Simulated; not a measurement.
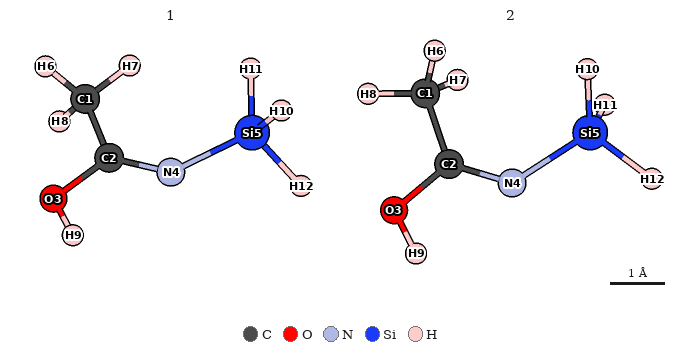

Two geometries of C₂H₇NOSi, drawn at one scale. One is the start of a relaxation, the other its converged end. A ball-and-stick model, seen at a tilt.

Method: RKS PBE0-D4/def2-TZVP. Settings: force threshold 0.005 eV/Å; at most 150 steps.

**Which geometry has the lower energy?**

Structure 1 is the relaxed one. The start comes from PBE-D4/def2-SVP. The largest move after the best rigid fit is that of H8, 1.14 Å. Largest moves by element: H 1.14 Å, O 0.41 Å, N 0.28 Å, C 0.24 Å, Si 0.04 Å. Some distances before and after: N4–Si5 1.746 → 1.715 Å, Si5–H10 1.512 → 1.485 Å, C2–N4 1.280 → 1.259 Å, Si5–H11 1.513 → 1.495 Å. Among the angles between lasting bonds that change: C2–N4–Si5 127.8° → 132.4°, N4–Si5–H10 111.6° → 108.5°, H6–C1–H7 107.1° → 109.6°. Among other motions, groups turn about N4–Si5 by about 55°, C1–C2 by about 55°. The energy falls by 0.098 eV in 32 accepted moves (38 points after the start). Largest force component: 0.99 eV/Å at the start, 0.0012 eV/Å at the end. The line search rejected the trial steps at points 7, 8, 14, 19, 20, 25 of the run, counted from 0. The run took 2.1 min on 4 threads of Arm Neoverse V1, with other jobs on the host.
